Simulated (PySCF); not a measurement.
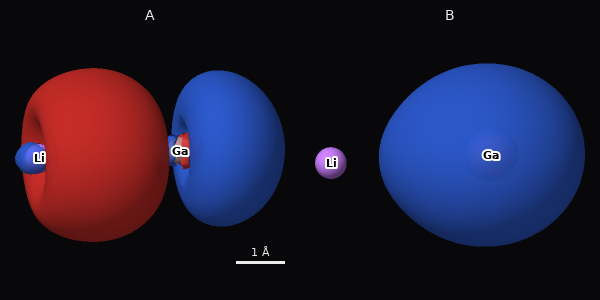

Figure 1: LiGa (charge +1, doublet). Two frontier α-spin orbitals, each drawn at the value that holds 80 % of its norm (blue and red are the two phases), in no order; of a degenerate pair one member is drawn.

Theory: PBE0/aug-pcseg-1, non-relativistic, at a bond length of 3.042 Å in PySCF 2.14.0.

Label each orbital by symmetry, say whether it is occupied, and order them by energy.

Answer. Orbital B: σ, occupied in this spin, −15.05 eV; mainly on Ga (100 %).
Orbital A: σ, occupied in this spin, −9.49 eV; mainly on Ga (90 %).
